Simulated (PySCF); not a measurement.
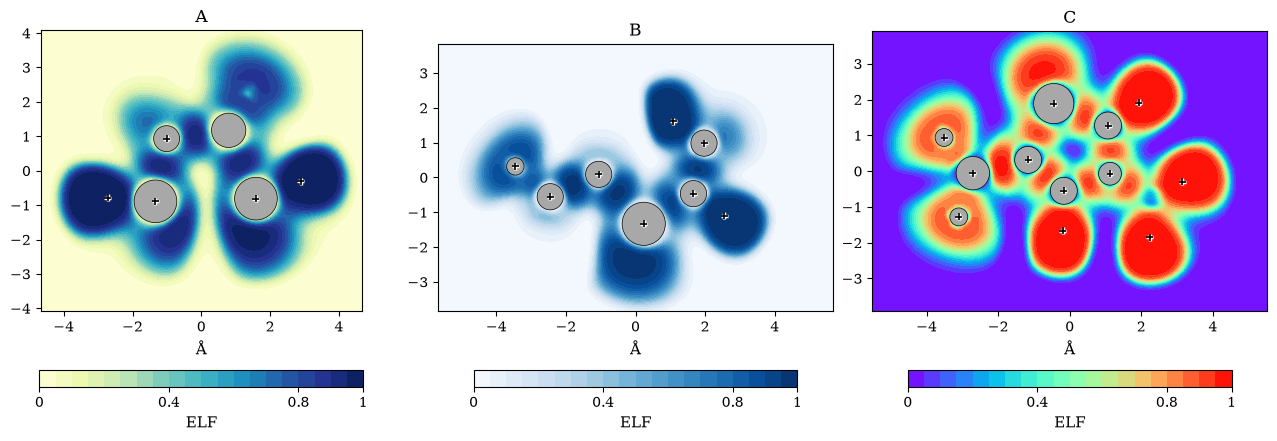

The ELF of 3 systems, each on a plane through atoms (crosses mark nuclei in the plane; grey discs cover the cores).

Computed with PBE0/pcSseg-1, SCF density, gas phase, non-relativistic in PySCF.

System 1: C4H5BF2NS (SMILES C[n+]1csc(B(F)F)c1) (charge +1), the plane of atoms B6, C5 and C9. Geometry: GFN2-xTB, MD frame at 250 fs, 600 K.

```xyz
14

C    -2.2147   -0.1882    0.2014
N    -0.9086    0.3280    0.0550
C    -0.6477    1.3832   -0.7444
S     0.9386    1.5979   -1.0803
C     1.4129    0.2936   -0.0392
B     2.8745   -0.2877    0.1895
F     3.8331    0.4394   -0.2679
F     3.0811   -1.2756    0.9909
C     0.2991   -0.2163    0.4506
H    -2.2826   -0.9284    1.0250
H    -2.6042   -0.7038   -0.7044
H    -2.9044    0.6647    0.3747
H    -1.3857    2.1064   -1.0325
H     0.1529   -1.1436    1.0567
```

System 2: C2H9OP3, the plane of atoms C5, P6 and H14. Geometry: GFN2-xTB.

```xyz
15

C    -1.7251   -0.5740    0.3006
P    -0.5449    0.0362   -0.9640
O    -1.0225   -0.1512   -2.3427
P    -0.0574    2.0897   -0.3880
C     1.0434   -0.8336   -0.5849
P     2.0075    0.2514    0.5636
H    -2.6554   -0.0221    0.1741
H    -1.9160   -1.6288    0.1092
H    -1.3452   -0.4301    1.3084
H    -1.1926    2.5584   -1.0514
H     0.7315    2.2153   -1.5294
H     0.8597   -1.8307   -0.1797
H     1.5836   -0.9290   -1.5316
H     2.9726   -0.7073    0.8851
H     1.2562   -0.0364    1.7030
```

System 3: C4H4F5P (SMILES C/C=P\C(F)(F)C(F)(F)F), the plane of atoms C1, C2 and P3. Geometry: GFN2-xTB.

```xyz
14

C    -2.2120    0.3248   -0.3144
C    -1.6023   -0.8338    0.3811
P    -0.0216   -1.2616    0.7157
C     0.9330    0.2096   -0.0697
F     0.7083    0.3274   -1.4028
F     0.5992    1.4038    0.4816
C     2.4296   -0.0361    0.1574
F     2.7839   -1.1984   -0.3997
F     2.6754   -0.1328    1.4677
F     3.2189    0.9110   -0.3371
H    -2.8927    0.8359    0.3684
H    -1.4892    1.0424   -0.6862
H    -2.8099   -0.0347   -1.1533
H    -2.3213   -1.5579    0.7542
```

Match each panel to its system.

Answer. Panel A is system 2, C2H9OP3: the plane holds P, C and H. C–P (1.85 Å): the ELF peaks at about 0.95 between the atoms; a covalent bond. Panel B is system 3, C4H4F5P: the plane holds C, P, F and H. C–F (1.33 Å): the ELF peaks at about 0.85 between the atoms: a shared but strongly polarised pair. Panel C is system 1, C4H5BF2NS: the plane holds N, C, S, B, F and H. B–F (1.29 Å): the ELF peaks at about 0.85 between the atoms; a polar covalent bond.

Cost: 3 timed runs behind this (PBE0/pcSseg-1 NMR shielding; inputs of 14 to 15 atoms) took 82 s to 2.8 min of wall time each, on one thread (processor not recorded).
